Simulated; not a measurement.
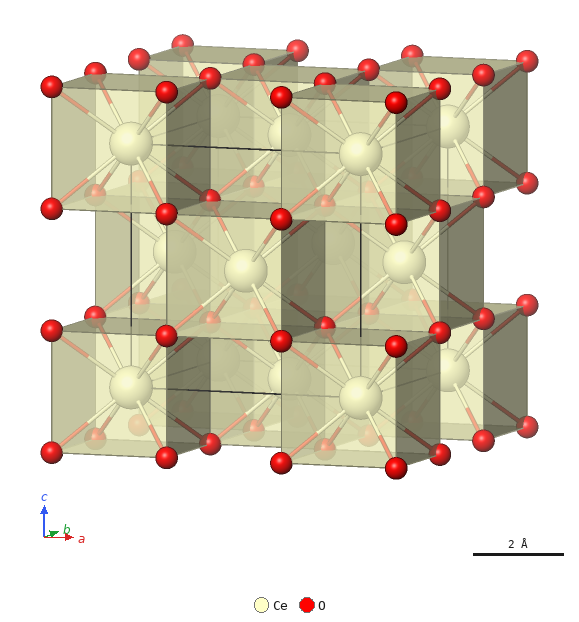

The structure as given in the input (polyhedral view of the cell 4 times as large as that of the calculation, set on its symmetry axes, seen slightly off an axis; polyhedra are completed across the faces of the cell).

**Single-point calculation of CeO2**

System: CeO2 (Fm-3m, 3 atoms in the cell).
Method: DFT, PBE, plane waves, PAW, spin-orbit coupling.

The structure was built on a prototype by a generator; it need not be a known phase.

Input file
```yaml
crystal:
  lattice:
    - [0.0, 2.731746082, 2.731746082]
    - [2.731746082, 0.0, 2.731746082]
    - [2.731746082, 2.731746082, 0.0]
  atoms:
    - { symbol: Ce, position: [0.0, 0.0, 0.0] }
    - { symbol: O, position: [0.25, 0.25, 0.25] }
    - { symbol: O, position: [0.75, 0.75, 0.75] }
basis:
  ecutwfc: 420
  ecutrho_ratio: 4
  ENCUT: 0.3
kpoints:
  mp_grid: { grid: [8, 8, 8] }
hamiltonian:
  xc: pbe
scf:
  occupations: { method: gaussian, width: 0.05 }
  max_iter: 50
output:
  forces: true
  stress: true
magnetization:
  noncollinear: true
  spin_orbit: true
```

Launch command:
```bash
dft run input.yaml --threads 4 --pin off --max-ram 8192MiB --backend cpu --events-out ev --progress --plain --runs-dir out
```

Output
```
Error: YAML parse error: error: line 13 column 3: unknown field `ENCUT`, expected one of ecutwfc, ecutrho_ratio, smooth_cutoff_half_width, xc_grid, low_memory, fft_grid_basis, precision, gaussian, splines
  --> <input>:13:3
   |
11 |   ecutwfc: 420
12 |   ecutrho_ratio: 4
13 |   ENCUT: 0.3
   |   ^ unknown field `ENCUT`, expected one of ecutwfc, ecutrho_ratio, smooth_cutoff_half_width, xc_grid, low_memory, fft_grid_basis, precision, gaussian, splines
14 | kpoints:
15 |   mp_grid: { grid: [8, 8, 8] }
   |
```

Outcome

- outcome: refused by the program
- space group (tolerance 0.01 Å): Fm-3m (225)
- hardware: 4 threads of Arm Neoverse N1, 24 GiB of memory available, shared host

Diagnosis

This input holds a deliberate fault: a keyword of another program (`basis.ENCUT`). The program refused the input: “YAML parse error: error: line 13 column 3: unknown field `ENCUT`, expected one of ecutwfc, ecutrho_ratio, smooth_cutoff_half_width, xc_grid, low_memory, fft_grid_basis, precision, gaussian, splines --> <input>:13:3 | 11 | ecutwfc: 420 12 | ecutrho_ratio: 4 13 | ENCUT: 0.3 | ^ unknown field `ENCUT`, expected one of …”

Time and hardware: the run behind this (3 atoms in its input) lasted 0.03 s of wall time on 4 threads of Arm Neoverse N1. The machine was shared with other jobs. The program was a development build.
